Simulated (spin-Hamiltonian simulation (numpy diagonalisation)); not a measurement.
# Powder EPR of an arsenic-centred radical at 9.3 GHz

A spin Hamiltonian for an arsenic-centred radical, solved numerically at 9.3 GHz and averaged over a powder, gives this EPR spectrum. It is a simulation with set parameters, not a fit to a sample.

Parameters: spin S = 1/2; g = 2.0216, 2.0231 and 2.0064 along x, y and z; A⊥(⁷⁵As) = 749 MHz and A∥(⁷⁵As) = 1023 MHz; line width 0.66 mT from peak to peak.

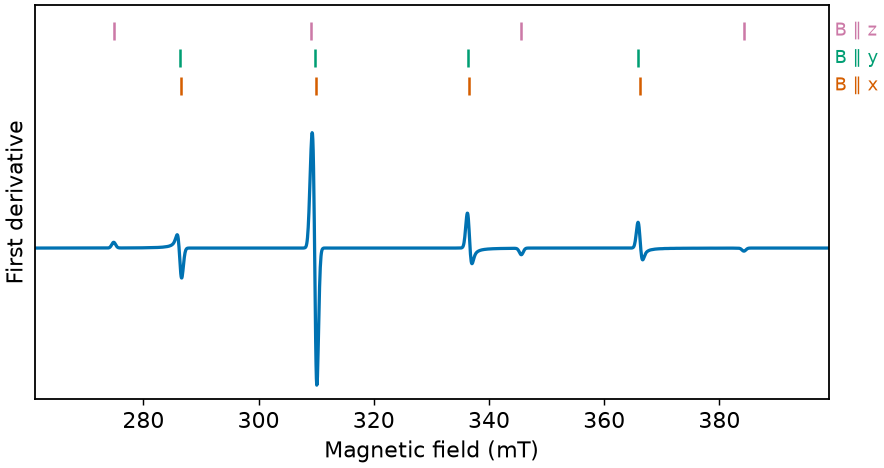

The marks above the curve show where single crystallites absorb with the field along the named axis, the nucleus included.

**How do the four marks for a field along z give the size of the hyperfine constant?** They run from 274.8 to 384.3 mT, 36.49 mT a step on average. With g = 2.006, |A| = g μ_B ΔB / h = 1025 MHz, close to the 1023 MHz put in.
